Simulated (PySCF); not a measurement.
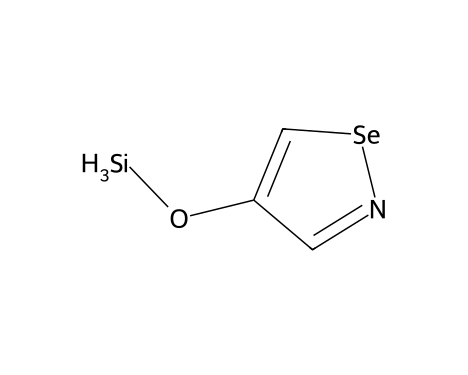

The computed structure is the end point of a GFN2-xTB optimisation. No frequency run is at hand to confirm it as a minimum. Method: B3LYP/def2-SVPD, gas phase (PySCF 2.14.0). Excitations: vertical, linear response.

Predict the main results.

The species is C₃H₅NOSeSi (`[SiH3]Oc1cn[se]c1`).
- dipole moment: 2.84 D
- HOMO energy (Kohn–Sham orbital): −6.56 eV
- LUMO energy (Kohn–Sham orbital): −1.31 eV
- HOMO–LUMO gap: 5.25 eV
- mean static polarisability: 94.3 bohr³
- lowest vertical singlet excitation: 4.72 eV
- its oscillator strength: 0.000
- brightest of the 8 lowest singlets: 4.81 eV
- its oscillator strength: 0.11

The geometry is semi-empirical. Around Se, Si such bond lengths and angles can be off by a tenth of an ångström or more and by several degrees, and values that hang on the shape move with them.

The TDDFT B3LYP/def2-SVPD run behind this (12 atoms in its input) needed 70 s of wall time on one thread (processor not recorded).
